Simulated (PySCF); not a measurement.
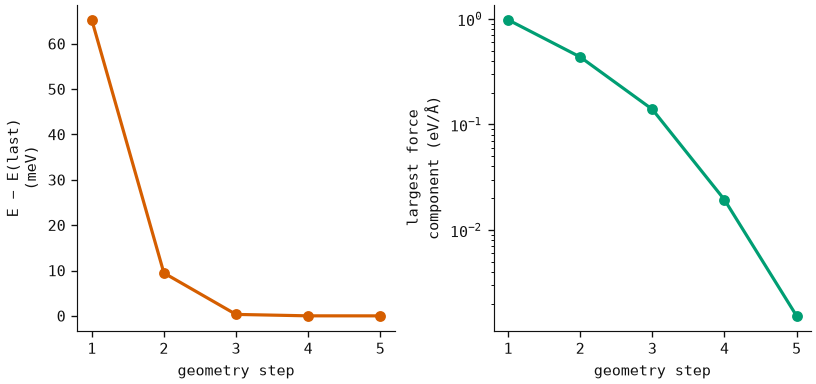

History of a geometry optimisation. The start has point group C∞v, which is kept. A held symmetry can leave a saddle point.

- system: RhSI molecule
- method: RKS-based PBE0, Rh def2-TZVP with ECP28, S def2-TZVP, I def2-TZVP with ECP28; non-relativistic Hamiltonian with scalar-relativistic core potentials; density fitting (PySCF 2.14.0)

How did the optimisation end?

Answer. The optimisation met its thresholds at geometry 5, counting the start as the first. The energy fell by about 65 meV from the first step to the last. The largest force component goes from about 0.98 eV/Å at the start to 1.5 × 10⁻³ eV/Å at the end.

Run time: the PySCF run behind this (3 atoms in its input) needed 11 s (wall time) on 4 threads (processor not recorded).
